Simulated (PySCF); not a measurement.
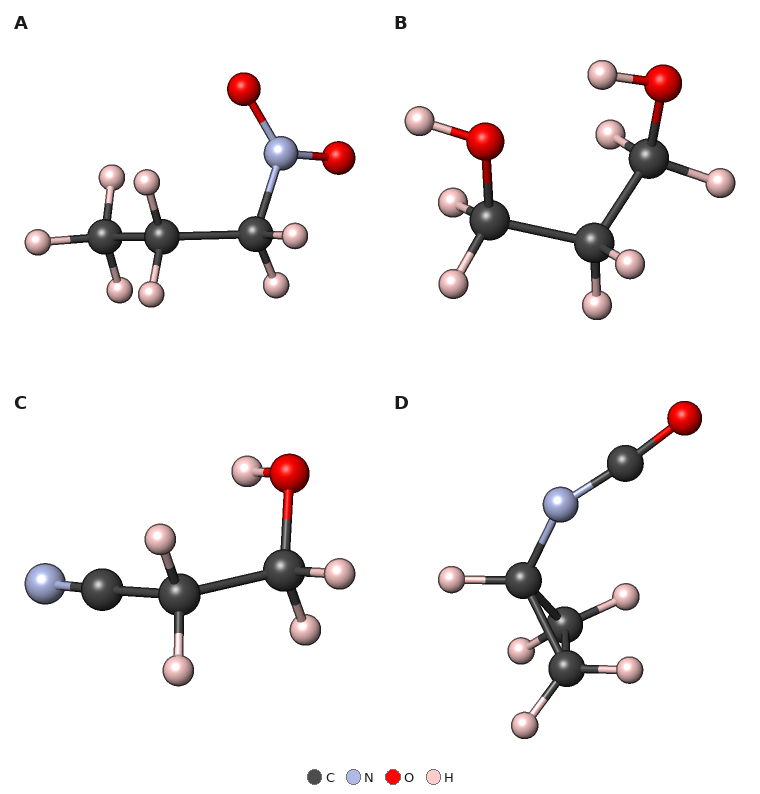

Simulated data, not a measurement (program: PySCF).

```xyz
13
charge 0, multiplicity 1
C    -1.3927    0.2837    0.5606
C    -0.4216   -0.7908    0.0991
C     0.6918   -0.2672   -0.7795
N     1.5979    0.6881   -0.0563
O     1.7921    0.4912    1.1209
O     2.0981    1.5676   -0.7154
H    -2.2115   -0.1541    1.1496
H    -1.8418    0.8168   -0.2925
H    -0.8880    1.0248    1.1988
H    -0.9517   -1.5642   -0.4811
H     0.0288   -1.2979    0.9656
H     0.3360    0.2833   -1.6599
H     1.3596   -1.0733   -1.1201
```

Which picture belongs to the input above?

Answer. A. The file holds C3H7NO2, `CCC[N+](=O)[O-]`.

Run times: 4 timed runs behind this (inputs of 10 to 13 atoms) needed 16 to 30 s of wall time each, on one thread of Arm Neoverse V2. The hosts were shared with other jobs, which can slow a run.
